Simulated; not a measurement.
**Wannier-function calculation, with input and output: NaH**

NaH (P6₃/mmc, 4 atoms in the cell), set up with DFT, PBE, plane waves, PAW.

The structure was built on a prototype by a generator. The geometry comes from this level: r2SCAN.

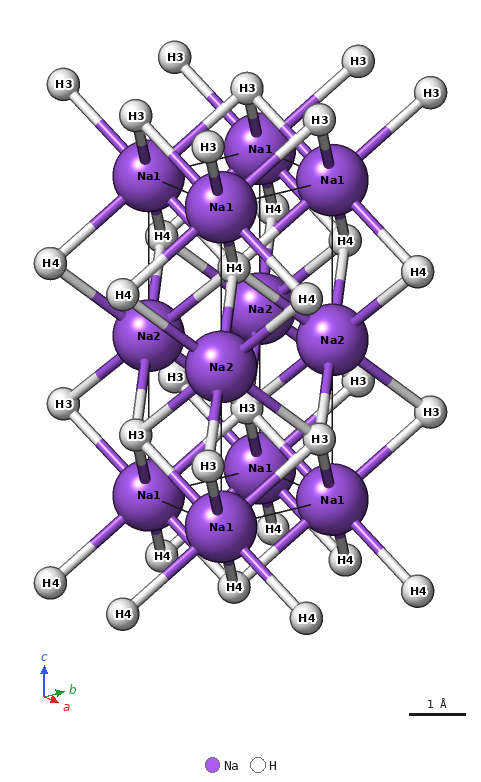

*The structure (ball-and-stick view of the cell of the calculation, seen slightly off an axis; neighbours outside the cell are drawn fainter; atoms are numbered from 1 in the order of the input). An atom can appear more than once, as a periodic image.*

The input:
```yaml
crystal:
  lattice:
    - [3.3191587685, 0.0, 0.0]
    - [-1.6595793843, 2.8744758127, 0.0]
    - [0.0, 0.0, 5.8309537772]
  atoms:
    - { symbol: Na, position: [0.0, 0.0, 0.0] }
    - { symbol: Na, position: [0.0, 0.0, 0.5] }
    - { symbol: H, position: [0.3333333333, 0.6666666667, 0.25] }
    - { symbol: H, position: [0.6666666667, 0.3333333333, 0.75] }
kpoints:
  mp_grid: { grid: [9, 9, 4] }
  band_path:
    path:
      - [[0.0, 0.0, 0.0], [0.5, 3.457451306999e-17, 0.0], [0.3333333333333, 0.3333333333333, 0.0], [0.0, 0.0, 0.0], [0.0, 0.0, 0.5], [0.5, 3.457451306999e-17, 0.5], [0.3333333333333, 0.3333333333333, 0.5], [0.0, 0.0, 0.5]]
      - [[0.5, 3.457451306999e-17, 0.5], [0.5, 3.457451306999e-17, 0.0]]
      - [[0.3333333333333, 0.3333333333333, 0.5], [0.3333333333333, 0.3333333333333, 0.0]]
    npoints: 10
hamiltonian:
  xc: pbe
scf:
  occupations: { method: fixed }
  n_extra_bands: 6
output:
  forces: false
  stress: false
  eigenvalues: true
  wannier:
    kmesh: [6, 6, 4]
    projections: [{ species: Si, l: p }]
    minimise: true
    write_hr: true
    conv_tol: 1.0e-08
    max_iter: 1000
    disentanglement: { window: [-25.11, 20.32], frozen_window: [-7.11, 5.82] }
```

Hardware: 4 threads of Arm Neoverse V2, 24 GiB of memory available, shared host.

Launched with:
```bash
dft run input.yaml --threads 4 --pin off --max-ram 3686MiB --backend cpu --events-out ev --progress --plain --runs-dir out
```

The program's output:
```
Error: inconsistent input (output.wannier.projections[].species, crystal.atoms): output.wannier: Si is not a species of this cell
```

Outcome:

| quantity | value |
| --- | --- |
| outcome | refused by the program |
| space group (tolerance 0.01 Å) | P6₃/mmc (194) |

What went wrong:

Some settings of this run were drawn to be unusual or wrong. The program refused the input: “inconsistent input (output.wannier.projections[].species, crystal.atoms): output.wannier: Si is not a species of this cell”

Timing: the run behind this (4 atoms in its input) lasted 0.04 s of wall time on 4 threads of Arm Neoverse V2. The machine was shared, so the time is rough. The program was a development build.
